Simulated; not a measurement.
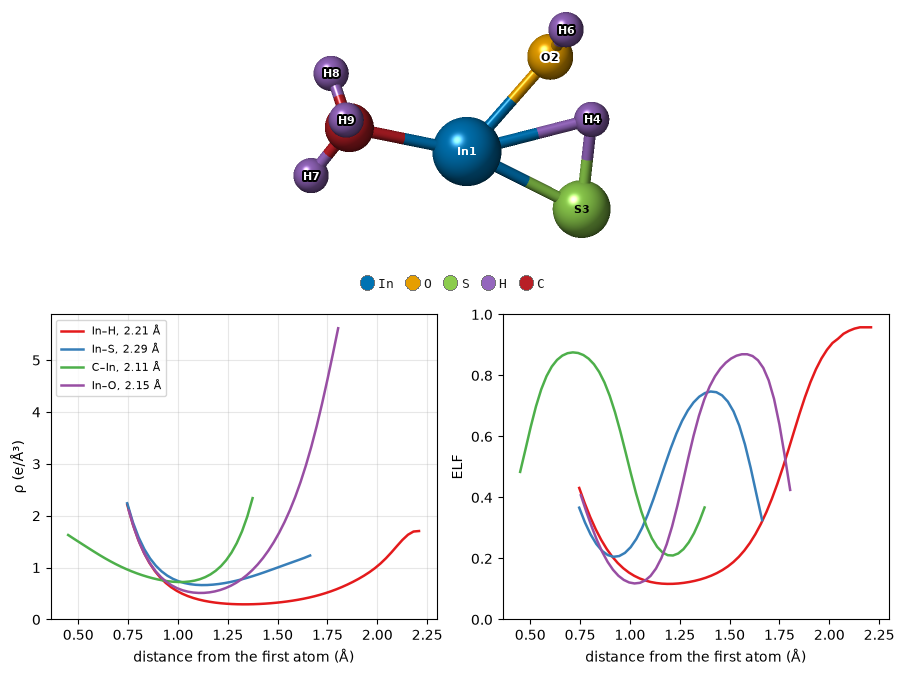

Figure. CH5InOS. Electron density and electron localisation function along straight lines between neighbouring atoms. The curves leave out the atomic cores. The structure is drawn too.

A transition-state structure; geometry: PBE0-D4/def2-TZVP; core potentials replace the inner electrons of In.

Method: RKS PBE0-D4/def2-TZVPP.

Input file:

```
crystal:
  periodic: [false, false, false]
  atoms:
    - {symbol: In, position_ang: [-0.459106, -0.482582, 0.060621]}
    - {symbol: O, position_ang: [-0.047626, 0.254919, -1.920423]}
    - {symbol: S, position_ang: [-1.627745, -1.930967, -1.280094]}
    - {symbol: H, position_ang: [-0.796329, -0.836246, -2.093792]}
    - {symbol: C, position_ang: [0.413716, 0.541038, 1.691897]}
    - {symbol: H, position_ang: [0.811408, 0.289117, -2.350680]}
    - {symbol: H, position_ang: [-0.028804, 0.212926, 2.630763]}
    - {symbol: H, position_ang: [0.248851, 1.610010, 1.557539]}
    - {symbol: H, position_ang: [1.485536, 0.341684, 1.704168]}
basis:
  gaussian: {orbitals: def2-TZVPP}
hamiltonian: {xc: pbe0, dispersion: d4}
output: {orbitals: {seedname: orbitals}}
```

Run with:

```sh
dft run in.yaml --threads 4 --pin off --events-out ev --progress --plain --max-ram 9574MiB
```

What can be read from the curves?

Answer. In1···H4 (2.21 Å): the density falls to about 0.29 e/Å³ on the way; the ELF dips to about 0.10 between them.
In–S (2.29 Å): the density is about 0.66 e/Å³ at the midpoint; the ELF peaks at about 0.75 in the valence shell of S, 0.9 Å from its nucleus, and drops to about 0.20 between the two atoms.
C–In (2.11 Å): the density is about 0.73 e/Å³ at the midpoint; the ELF peaks at about 0.90 in the valence shell of C, 0.7 Å from its nucleus, and drops to about 0.20 between the two atoms.
In–O (2.15 Å): ρ is about 0.52 e/Å³ halfway; the ELF peaks at about 0.85 in the valence shell of O, 0.6 Å from its nucleus, and drops to about 0.10 between the two atoms.

Time and hardware: the PBE0-D4/def2-TZVPP run behind this (9 atoms in its input) took 3 s (wall time) on 4 threads of Arm Neoverse V1. The host was shared, and the program was a development build.
